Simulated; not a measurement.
## Molecular dynamics, with input and output: GeNH3Cl3 (part 1 of 4)

The run: molecular dynamics of GeNH3Cl3, multiplicity 2. Method and program: UHF/def2-SVP.

It belongs to a series of runs on one base structure; here: dynamics from the highest image of the converged band. Figures and captions count atoms from 1; the log counts them from 0 in places.

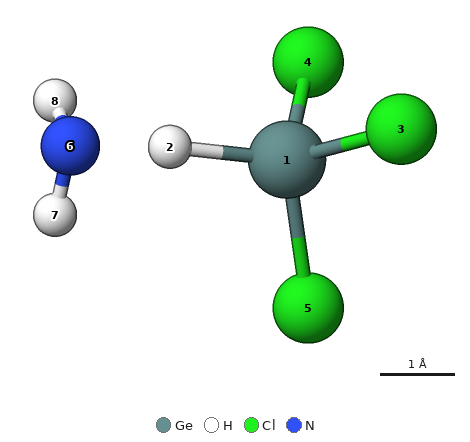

The input geometry (ball-and-stick view, seen at a tilt; atoms are numbered from 1 in the order of the input). Sticks mark near contacts.

Input file:
```yaml
crystal:
  periodic: [false, false, false]
  atoms:
    - { symbol: Ge, position_ang: [0.150986, 0.019759, 0.187566] }
    - { symbol: H, position_ang: [0.459235, -0.059052, 1.86481] }
    - { symbol: Cl, position_ang: [1.904718, -0.096797, -1.049549] }
    - { symbol: Cl, position_ang: [-0.862198, 1.865232, -0.278149] }
    - { symbol: Cl, position_ang: [-1.166783, -1.588141, -0.384555] }
    - { symbol: "N", position_ang: [0.242991, -0.080844, 3.198431] }
    - { symbol: H, position_ang: [-0.434331, -0.832843, 3.267145] }
    - { symbol: H, position_ang: [-0.292319, 0.772687, 3.316402] }
magnetization:
  spin_polarized: true
  initial_magnetization: 1
basis:
  gaussian: { orbitals: def2-SVP }
hamiltonian:
  xc: hf
md:
  timestep: 0.5
  n_steps: 200
  ensemble: nve
  temperature: 100.0
  initial_velocities: maxwell_boltzmann
  seed: 9574
```

Run as:
```bash
dft run input.yaml --threads 4 --pin off --max-ram 5120MiB --backend cpu --events-out ev --progress --plain --runs-dir out
```

What the program printed:
```
Engine: dft, aarch64-unknown-linux-gnu
Functional definition: HF
  exchange = exact_x
  correlation = 0
1171 factors; integrals over basis functions are off by at most 3.4e-4 eV
mean field evaluation 1: about -95490.9811 eV, gradient 2.5e1 eV
mean field evaluation 2: about -95490.9832 eV, gradient 2.5e1 eV
mean field evaluation 4: about -95494.6679 eV, gradient 3.2e0 eV
mean field evaluation 8: about -95494.9270 eV, gradient 2.7e-1 eV
mean field -95494.93260451 eV, -3509.3740444255 hartree, gradient 1.5e-5 eV, S^2 0.796364; 0 other end points of the search recorded, 0 dependent functions left out
the calculation of the forces begins
reference -95494.93260451 eV, -3509.3740444255 hartree; 47, 46 occupied and 68, 69 virtual orbitals, 1171 factors
md step     0: t =     0.00 fs  T =   100.0 K  F+E_penalty+E_count = -95494.93260451 eV  E_kin = 0.077556 eV  conserved = -95494.85504851 eV  (48 SCF iters)
these checks for a lower state are left out or cut short: starts, cluster_reference, orbital_swaps, neighbouring_geometries, increment
1171 factors; integrals over basis functions are off by at most 3.4e-4 eV
mean field evaluation 16: about -95494.9285 eV, gradient 5.4e-4 eV
mean field -95494.93175660 eV, -3509.3740132653 hartree, gradient 3.9e-5 eV, S^2 0.796305; 0 other end points of the search recorded, 0 dependent functions left out
the calculation of the forces begins
reference -95494.93175660 eV, -3509.3740132653 hartree; 47, 46 occupied and 68, 69 virtual orbitals, 1171 factors
md step     1: t =     0.50 fs  T =    98.9 K  F+E_penalty+E_count = -95494.93175660 eV  E_kin = 0.076724 eV  conserved = -95494.85503225 eV  (36 SCF iters)
[... from here on the SCF iterations and repeated set-up lines of each step are left out, up to the last step ...]
md step     2: t =     1.00 fs  T =    96.1 K  F+E_penalty+E_count = -95494.92948077 eV  E_kin = 0.074495 eV  conserved = -95494.85498623 eV  (36 SCF iters)
md step     3: t =     1.50 fs  T =    92.3 K  F+E_penalty+E_count = -95494.92649575 eV  E_kin = 0.071565 eV  conserved = -95494.85493047 eV  (36 SCF iters)
md step     4: t =     2.00 fs  T =    88.7 K  F+E_penalty+E_count = -95494.92366608 eV  E_kin = 0.068775 eV  conserved = -95494.85489084 eV  (36 SCF iters)
md step     5: t =     2.50 fs  T =    86.0 K  F+E_penalty+E_count = -95494.92160572 eV  E_kin = 0.066721 eV  conserved = -95494.85488463 eV  (35 SCF iters)
md step     6: t =     3.00 fs  T =    84.5 K  F+E_penalty+E_count = -95494.92041517 eV  E_kin = 0.065505 eV  conserved = -95494.85490994 eV  (35 SCF iters)
md step     7: t =     3.50 fs  T =    83.5 K  F+E_penalty+E_count = -95494.91971053 eV  E_kin = 0.064764 eV  conserved = -95494.85494666 eV  (35 SCF iters)
md step     8: t =     4.00 fs  T =    82.5 K  F+E_penalty+E_count = -95494.91893092 eV  E_kin = 0.063963 eV  conserved = -95494.85496780 eV  (35 SCF iters)
md step     9: t =     4.50 fs  T =    81.0 K  F+E_penalty+E_count = -95494.91775287 eV  E_kin = 0.062800 eV  conserved = -95494.85495334 eV  (35 SCF iters)
md step    10: t =     5.00 fs  T =    79.3 K  F+E_penalty+E_count = -95494.91640434 eV  E_kin = 0.061507 eV  conserved = -95494.85489728 eV  (35 SCF iters)
md step    11: t =     5.50 fs  T =    78.6 K  F+E_penalty+E_count = -95494.91576701 eV  E_kin = 0.060962 eV  conserved = -95494.85480529 eV  (34 SCF iters)
md step    12: t =     6.00 fs  T =    80.7 K  F+E_penalty+E_count = -95494.91729549 eV  E_kin = 0.062609 eV  conserved = -95494.85468629 eV  (34 SCF iters)
md step    13: t =     6.50 fs  T =    88.1 K  F+E_penalty+E_count = -95494.92288238 eV  E_kin = 0.068340 eV  conserved = -95494.85454198 eV  (35 SCF iters)
md step    14: t =     7.00 fs  T =   103.8 K  F+E_penalty+E_count = -95494.93483392 eV  E_kin = 0.080475 eV  conserved = -95494.85435918 eV  (33 SCF iters)
md step    15: t =     7.50 fs  T =   131.5 K  F+E_penalty+E_count = -95494.95609235 eV  E_kin = 0.101987 eV  conserved = -95494.85410514 eV  (33 SCF iters)
md step    16: t =     8.00 fs  T =   176.7 K  F+E_penalty+E_count = -95494.99076065 eV  E_kin = 0.137017 eV  conserved = -95494.85374412 eV  (33 SCF iters)
md step    17: t =     8.50 fs  T =   246.8 K  F+E_penalty+E_count = -95495.04470369 eV  E_kin = 0.191405 eV  conserved = -95494.85329892 eV  (37 SCF iters)
md step    18: t =     9.00 fs  T =   351.0 K  F+E_penalty+E_count = -95495.12527977 eV  E_kin = 0.272259 eV  conserved = -95494.85302081 eV  (36 SCF iters)
md step    19: t =     9.50 fs  T =   495.4 K  F+E_penalty+E_count = -95495.23781765 eV  E_kin = 0.384187 eV  conserved = -95494.85363075 eV  (35 SCF iters)
md step    20: t =    10.00 fs  T =   669.7 K  F+E_penalty+E_count = -95495.37565682 eV  E_kin = 0.519390 eV  conserved = -95494.85626662 eV  (34 SCF iters)
md step    21: t =    10.50 fs  T =   829.4 K  F+E_penalty+E_count = -95495.50484407 eV  E_kin = 0.643239 eV  conserved = -95494.86160526 eV  (33 SCF iters)
md step    22: t =    11.00 fs  T =   887.9 K  F+E_penalty+E_count = -95495.55670639 eV  E_kin = 0.688641 eV  conserved = -95494.86806521 eV  (28 SCF iters)
md step    23: t =    11.50 fs  T =   756.2 K  F+E_penalty+E_count = -95495.45614678 eV  E_kin = 0.586489 eV  conserved = -95494.86965769 eV  (40 SCF iters)
md step    24: t =    12.00 fs  T =   454.5 K  F+E_penalty+E_count = -95495.21146352 eV  E_kin = 0.352465 eV  conserved = -95494.85899824 eV  (29 SCF iters)
md step    25: t =    12.50 fs  T =   204.5 K  F+E_penalty+E_count = -95495.00210503 eV  E_kin = 0.158603 eV  conserved = -95494.84350227 eV  (41 SCF iters)
md step    26: t =    13.00 fs  T =   263.6 K  F+E_penalty+E_count = -95495.05011036 eV  E_kin = 0.204404 eV  conserved = -95494.84570631 eV  (41 SCF iters)
md step    27: t =    13.50 fs  T =   595.7 K  F+E_penalty+E_count = -95495.32441272 eV  E_kin = 0.462012 eV  conserved = -95494.86240044 eV  (46 SCF iters)
md step    28: t =    14.00 fs  T =   916.4 K  F+E_penalty+E_count = -95495.58184998 eV  E_kin = 0.710737 eV  conserved = -95494.87111324 eV  (41 SCF iters)
md step    29: t =    14.50 fs  T =  1031.9 K  F+E_penalty+E_count = -95495.66850895 eV  E_kin = 0.800305 eV  conserved = -95494.86820366 eV  (32 SCF iters)
md step    30: t =    15.00 fs  T =   950.0 K  F+E_penalty+E_count = -95495.59846198 eV  E_kin = 0.736747 eV  conserved = -95494.86171485 eV  (33 SCF iters)
md step    31: t =    15.50 fs  T =   767.5 K  F+E_penalty+E_count = -95495.45199438 eV  E_kin = 0.595216 eV  conserved = -95494.85677864 eV  (36 SCF iters)
md step    32: t =    16.00 fs  T =   569.8 K  F+E_penalty+E_count = -95495.29622312 eV  E_kin = 0.441885 eV  conserved = -95494.85433856 eV  (37 SCF iters)
md step    33: t =    16.50 fs  T =   402.3 K  F+E_penalty+E_count = -95495.16558004 eV  E_kin = 0.311988 eV  conserved = -95494.85359253 eV  (38 SCF iters)
md step    34: t =    17.00 fs  T =   280.3 K  F+E_penalty+E_count = -95495.07092005 eV  E_kin = 0.217385 eV  conserved = -95494.85353539 eV  (34 SCF iters)
md step    35: t =    17.50 fs  T =   206.0 K  F+E_penalty+E_count = -95495.01329416 eV  E_kin = 0.159779 eV  conserved = -95494.85351515 eV  (35 SCF iters)
md step    36: t =    18.00 fs  T =   180.5 K  F+E_penalty+E_count = -95494.99328009 eV  E_kin = 0.140026 eV  conserved = -95494.85325390 eV  (35 SCF iters)
md step    37: t =    18.50 fs  T =   209.3 K  F+E_penalty+E_count = -95495.01508072 eV  E_kin = 0.162336 eV  conserved = -95494.85274425 eV  (34 SCF iters)
md step    38: t =    19.00 fs  T =   302.2 K  F+E_penalty+E_count = -95495.08663311 eV  E_kin = 0.234371 eV  conserved = -95494.85226176 eV  (34 SCF iters)
md step    39: t =    19.50 fs  T =   468.1 K  F+E_penalty+E_count = -95495.21553846 eV  E_kin = 0.363061 eV  conserved = -95494.85247793 eV  (32 SCF iters)
md step    40: t =    20.00 fs  T =   702.6 K  F+E_penalty+E_count = -95495.39936514 eV  E_kin = 0.544933 eV  conserved = -95494.85443207 eV  (31 SCF iters)
md step    41: t =    20.50 fs  T =   969.3 K  F+E_penalty+E_count = -95495.61086479 eV  E_kin = 0.751722 eV  conserved = -95494.85914260 eV  (31 SCF iters)
md step    42: t =    21.00 fs  T =  1183.3 K  F+E_penalty+E_count = -95495.78438901 eV  E_kin = 0.917746 eV  conserved = -95494.86664303 eV  (30 SCF iters)
md step    43: t =    21.50 fs  T =  1220.7 K  F+E_penalty+E_count = -95495.82029138 eV  E_kin = 0.946698 eV  conserved = -95494.87359373 eV  (30 SCF iters)
md step    44: t =    22.00 fs  T =   995.8 K  F+E_penalty+E_count = -95495.64299944 eV  E_kin = 0.772265 eV  conserved = -95494.87073400 eV  (29 SCF iters)
md step    45: t =    22.50 fs  T =   619.9 K  F+E_penalty+E_count = -95495.33284437 eV  E_kin = 0.480763 eV  conserved = -95494.85208116 eV  (28 SCF iters)
md step    46: t =    23.00 fs  T =   434.5 K  F+E_penalty+E_count = -95495.17530436 eV  E_kin = 0.337010 eV  conserved = -95494.83829472 eV  (27 SCF iters)
md step    47: t =    23.50 fs  T =   655.7 K  F+E_penalty+E_count = -95495.36037881 eV  E_kin = 0.508551 eV  conserved = -95494.85182792 eV  (28 SCF iters)
md step    48: t =    24.00 fs  T =  1071.7 K  F+E_penalty+E_count = -95495.70175970 eV  E_kin = 0.831187 eV  conserved = -95494.87057221 eV  (27 SCF iters)
md step    49: t =    24.50 fs  T =  1340.4 K  F+E_penalty+E_count = -95495.91339154 eV  E_kin = 1.039586 eV  conserved = -95494.87380512 eV  (28 SCF iters)
md step    50: t =    25.00 fs  T =  1345.1 K  F+E_penalty+E_count = -95495.91059036 eV  E_kin = 1.043184 eV  conserved = -95494.86740664 eV  (28 SCF iters)
md step    51: t =    25.50 fs  T =  1163.6 K  F+E_penalty+E_count = -95495.76286747 eV  E_kin = 0.902440 eV  conserved = -95494.86042787 eV  (29 SCF iters)
md step    52: t =    26.00 fs  T =   915.2 K  F+E_penalty+E_count = -95495.56563012 eV  E_kin = 0.709777 eV  conserved = -95494.85585347 eV  (31 SCF iters)
md step    53: t =    26.50 fs  T =   687.7 K  F+E_penalty+E_count = -95495.38678627 eV  E_kin = 0.533377 eV  conserved = -95494.85340951 eV  (32 SCF iters)
md step    54: t =    27.00 fs  T =   531.8 K  F+E_penalty+E_count = -95495.26465735 eV  E_kin = 0.412434 eV  conserved = -95494.85222300 eV  (31 SCF iters)
md step    55: t =    27.50 fs  T =   473.1 K  F+E_penalty+E_count = -95495.21862207 eV  E_kin = 0.366903 eV  conserved = -95494.85171951 eV  (31 SCF iters)
md step    56: t =    28.00 fs  T =   522.5 K  F+E_penalty+E_count = -95495.25699164 eV  E_kin = 0.405231 eV  conserved = -95494.85176040 eV  (40 SCF iters)
md step    57: t =    28.50 fs  T =   678.7 K  F+E_penalty+E_count = -95495.37893533 eV  E_kin = 0.526346 eV  conserved = -95494.85258918 eV  (31 SCF iters)
md step    58: t =    29.00 fs  T =   923.4 K  F+E_penalty+E_count = -95495.57093294 eV  E_kin = 0.716181 eV  conserved = -95494.85475203 eV  (31 SCF iters)
md step    59: t =    29.50 fs  T =  1212.2 K  F+E_penalty+E_count = -95495.79909215 eV  E_kin = 0.940141 eV  conserved = -95494.85895100 eV  (29 SCF iters)
md step    60: t =    30.00 fs  T =  1463.4 K  F+E_penalty+E_count = -95496.00039203 eV  E_kin = 1.134957 eV  conserved = -95494.86543533 eV  (30 SCF iters)
md step    61: t =    30.50 fs  T =  1562.2 K  F+E_penalty+E_count = -95496.08364871 eV  E_kin = 1.211548 eV  conserved = -95494.87210030 eV  (29 SCF iters)
md step    62: t =    31.00 fs  T =  1414.0 K  F+E_penalty+E_count = -95495.96852712 eV  E_kin = 1.096651 eV  conserved = -95494.87187637 eV  (29 SCF iters)
md step    63: t =    31.50 fs  T =  1072.9 K  F+E_penalty+E_count = -95495.68968150 eV  E_kin = 0.832101 eV  conserved = -95494.85758027 eV  (28 SCF iters)
md step    64: t =    32.00 fs  T =   815.1 K  F+E_penalty+E_count = -95495.47372866 eV  E_kin = 0.632194 eV  conserved = -95494.84153447 eV  (27 SCF iters)
md step    65: t =    32.50 fs  T =   899.3 K  F+E_penalty+E_count = -95495.54520851 eV  E_kin = 0.697440 eV  conserved = -95494.84776844 eV  (25 SCF iters)
md step    66: t =    33.00 fs  T =  1229.8 K  F+E_penalty+E_count = -95495.81941476 eV  E_kin = 0.953763 eV  conserved = -95494.86565200 eV  (26 SCF iters)
md step    67: t =    33.50 fs  T =  1498.6 K  F+E_penalty+E_count = -95496.03441056 eV  E_kin = 1.162289 eV  conserved = -95494.87212198 eV  (27 SCF iters)
md step    68: t =    34.00 fs  T =  1545.1 K  F+E_penalty+E_count = -95496.06604247 eV  E_kin = 1.198302 eV  conserved = -95494.86774048 eV  (27 SCF iters)
md step    69: t =    34.50 fs  T =  1407.5 K  F+E_penalty+E_count = -95495.95302834 eV  E_kin = 1.091627 eV  conserved = -95494.86140101 eV  (28 SCF iters)
md step    70: t =    35.00 fs  T =  1188.7 K  F+E_penalty+E_count = -95495.77900238 eV  E_kin = 0.921926 eV  conserved = -95494.85707600 eV  (28 SCF iters)
md step    71: t =    35.50 fs  T =   970.1 K  F+E_penalty+E_count = -95495.60713547 eV  E_kin = 0.752378 eV  conserved = -95494.85475748 eV  (30 SCF iters)
md step    72: t =    36.00 fs  T =   799.6 K  F+E_penalty+E_count = -95495.47362614 eV  E_kin = 0.620132 eV  conserved = -95494.85349445 eV  (30 SCF iters)
md step    73: t =    36.50 fs  T =   704.4 K  F+E_penalty+E_count = -95495.39902614 eV  E_kin = 0.546323 eV  conserved = -95494.85270328 eV  (29 SCF iters)
md step    74: t =    37.00 fs  T =   701.2 K  F+E_penalty+E_count = -95495.39618255 eV  E_kin = 0.543856 eV  conserved = -95494.85232685 eV  (29 SCF iters)
md step    75: t =    37.50 fs  T =   797.2 K  F+E_penalty+E_count = -95495.47091770 eV  E_kin = 0.618247 eV  conserved = -95494.85267095 eV  (30 SCF iters)
md step    76: t =    38.00 fs  T =   984.0 K  F+E_penalty+E_count = -95495.61739126 eV  E_kin = 0.763121 eV  conserved = -95494.85426982 eV  (30 SCF iters)
md step    77: t =    38.50 fs  T =  1228.3 K  F+E_penalty+E_count = -95495.81036339 eV  E_kin = 0.952605 eV  conserved = -95494.85775811 eV  (28 SCF iters)
md step    78: t =    39.00 fs  T =  1461.7 K  F+E_penalty+E_count = -95495.99706669 eV  E_kin = 1.133658 eV  conserved = -95494.86340866 eV  (29 SCF iters)
md step    79: t =    39.50 fs  T =  1582.3 K  F+E_penalty+E_count = -95496.09691733 eV  E_kin = 1.227205 eV  conserved = -95494.86971191 eV  (29 SCF iters)
md step    80: t =    40.00 fs  T =  1494.7 K  F+E_penalty+E_count = -95496.03047226 eV  E_kin = 1.159203 eV  conserved = -95494.87126930 eV  (28 SCF iters)
md step    81: t =    40.50 fs  T =  1211.8 K  F+E_penalty+E_count = -95495.80122092 eV  E_kin = 0.939818 eV  conserved = -95494.86140264 eV  (28 SCF iters)
md step    82: t =    41.00 fs  T =   938.9 K  F+E_penalty+E_count = -95495.57473674 eV  E_kin = 0.728209 eV  conserved = -95494.84652724 eV  (27 SCF iters)
md step    83: t =    41.50 fs  T =   926.7 K  F+E_penalty+E_count = -95495.56566812 eV  E_kin = 0.718741 eV  conserved = -95494.84692738 eV  (32 SCF iters)
md step    84: t =    42.00 fs  T =  1171.2 K  F+E_penalty+E_count = -95495.76926411 eV  E_kin = 0.908304 eV  conserved = -95494.86095992 eV  (37 SCF iters)
md step    85: t =    42.50 fs  T =  1434.6 K  F+E_penalty+E_count = -95495.98146590 eV  E_kin = 1.112644 eV  conserved = -95494.86882175 eV  (31 SCF iters)
md step    86: t =    43.00 fs  T =  1542.5 K  F+E_penalty+E_count = -95496.06317379 eV  E_kin = 1.196293 eV  conserved = -95494.86688109 eV  (31 SCF iters)
md step    87: t =    43.50 fs  T =  1487.9 K  F+E_penalty+E_count = -95496.01622763 eV  E_kin = 1.153964 eV  conserved = -95494.86226330 eV  (31 SCF iters)
md step    88: t =    44.00 fs  T =  1336.8 K  F+E_penalty+E_count = -95495.89573771 eV  E_kin = 1.036770 eV  conserved = -95494.85896772 eV  (31 SCF iters)
md step    89: t =    44.50 fs  T =  1148.2 K  F+E_penalty+E_count = -95495.74748049 eV  E_kin = 0.890479 eV  conserved = -95494.85700190 eV  (33 SCF iters)
md step    90: t =    45.00 fs  T =   961.5 K  F+E_penalty+E_count = -95495.60120070 eV  E_kin = 0.745731 eV  conserved = -95494.85546962 eV  (34 SCF iters)
md step    91: t =    45.50 fs  T =   808.3 K  F+E_penalty+E_count = -95495.48088830 eV  E_kin = 0.626868 eV  conserved = -95494.85401998 eV  (34 SCF iters)
md step    92: t =    46.00 fs  T =   717.5 K  F+E_penalty+E_count = -95495.40927265 eV  E_kin = 0.556442 eV  conserved = -95494.85283017 eV  (34 SCF iters)
md step    93: t =    46.50 fs  T =   712.6 K  F+E_penalty+E_count = -95495.40492623 eV  E_kin = 0.552648 eV  conserved = -95494.85227807 eV  (33 SCF iters)
md step    94: t =    47.00 fs  T =   803.9 K  F+E_penalty+E_count = -95495.47625845 eV  E_kin = 0.623466 eV  conserved = -95494.85279280 eV  (34 SCF iters)
md step    95: t =    47.50 fs  T =   980.0 K  F+E_penalty+E_count = -95495.61487836 eV  E_kin = 0.760046 eV  conserved = -95494.85483216 eV  (34 SCF iters)
md step    96: t =    48.00 fs  T =  1199.6 K  F+E_penalty+E_count = -95495.78914385 eV  E_kin = 0.930384 eV  conserved = -95494.85876035 eV  (32 SCF iters)
md step    97: t =    48.50 fs  T =  1387.7 K  F+E_penalty+E_count = -95495.94050736 eV  E_kin = 1.076260 eV  conserved = -95494.86424724 eV  (32 SCF iters)
md step    98: t =    49.00 fs  T =  1448.6 K  F+E_penalty+E_count = -95495.99235280 eV  E_kin = 1.123457 eV  conserved = -95494.86889584 eV  (32 SCF iters)
md step    99: t =    49.50 fs  T =  1318.6 K  F+E_penalty+E_count = -95495.89010106 eV  E_kin = 1.022641 eV  conserved = -95494.86746021 eV  (31 SCF iters)
md step   100: t =    50.00 fs  T =  1055.2 K  F+E_penalty+E_count = -95495.67532779 eV  E_kin = 0.818364 eV  conserved = -95494.85696404 eV  (32 SCF iters)
md step   101: t =    50.50 fs  T =   857.3 K  F+E_penalty+E_count = -95495.51192458 eV  E_kin = 0.664877 eV  conserved = -95494.84704798 eV  (31 SCF iters)
md step   102: t =    51.00 fs  T =   892.0 K  F+E_penalty+E_count = -95495.54243819 eV  E_kin = 0.691768 eV  conserved = -95494.85066997 eV  (40 SCF iters)
md step   103: t =    51.50 fs  T =  1106.6 K  F+E_penalty+E_count = -95495.71931495 eV  E_kin = 0.858215 eV  conserved = -95494.86110005 eV  (37 SCF iters)
md step   104: t =    52.00 fs  T =  1319.1 K  F+E_penalty+E_count = -95495.88891135 eV  E_kin = 1.023076 eV  conserved = -95494.86583554 eV  (31 SCF iters)
md step   105: t =    52.50 fs  T =  1417.1 K  F+E_penalty+E_count = -95495.96384994 eV  E_kin = 1.099057 eV  conserved = -95494.86479258 eV  (30 SCF iters)
md step   106: t =    53.00 fs  T =  1392.1 K  F+E_penalty+E_count = -95495.94202437 eV  E_kin = 1.079655 eV  conserved = -95494.86236955 eV  (31 SCF iters)
md step   107: t =    53.50 fs  T =  1276.8 K  F+E_penalty+E_count = -95495.85043668 eV  E_kin = 0.990268 eV  conserved = -95494.86016917 eV  (39 SCF iters)
md step   108: t =    54.00 fs  T =  1109.5 K  F+E_penalty+E_count = -95495.71849219 eV  E_kin = 0.860504 eV  conserved = -95494.85798798 eV  (32 SCF iters)
md step   109: t =    54.50 fs  T =   930.9 K  F+E_penalty+E_count = -95495.57771097 eV  E_kin = 0.721994 eV  conserved = -95494.85571696 eV  (35 SCF iters)
```

The run behind this (8 atoms in its input) took 6.5 min (wall time) on 4 threads of Arm Neoverse V1, with a peak memory of 0.44 GiB. The host was shared, so the time is rough. The program was a development build.
